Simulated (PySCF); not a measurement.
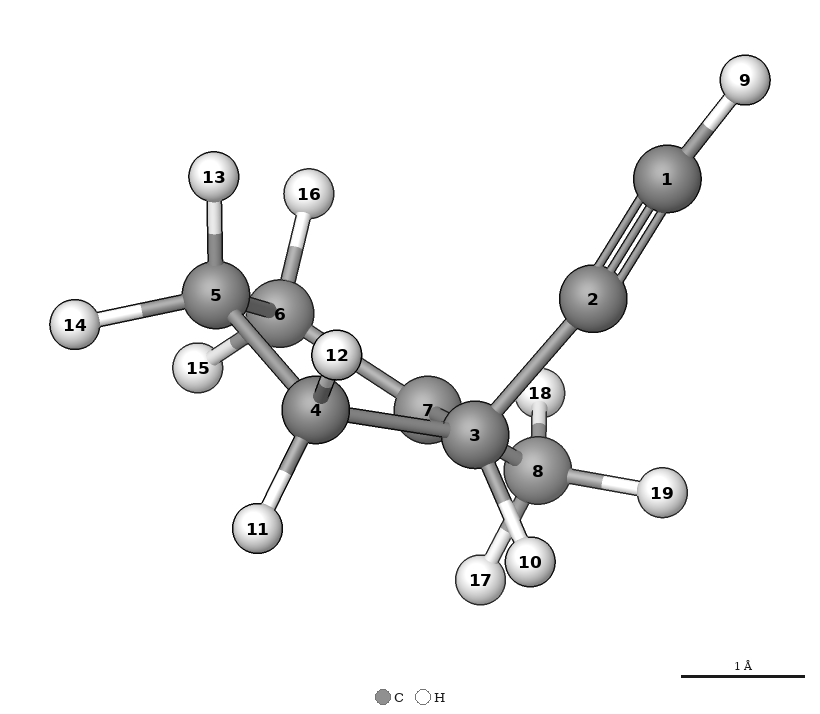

The atoms are numbered. Charge +1, singlet. Geometry: a frame of a GFN2-xTB molecular-dynamics simulation, not a minimum.

Which atoms are bonded, and how long are the bonds? Leave out bonds to hydrogen.

```tsv
bond	length (Å)	order
C1–C2	1.183	triple
C2–C3	1.496	single
C3–C4	1.520	single
C3–C7	1.520	single
C4–C5	1.511	single
C5–C6	1.579	single
C6–C7	1.448	single
C7–C8	1.413	single
```

Run time: the PBE0/pcSseg-1 NMR shielding run behind this (19 atoms in its input) took 27 s on one thread of Intel Xeon 6975P-C, with a peak memory of 0.87 GiB. The host was shared with other jobs, which can slow a run.
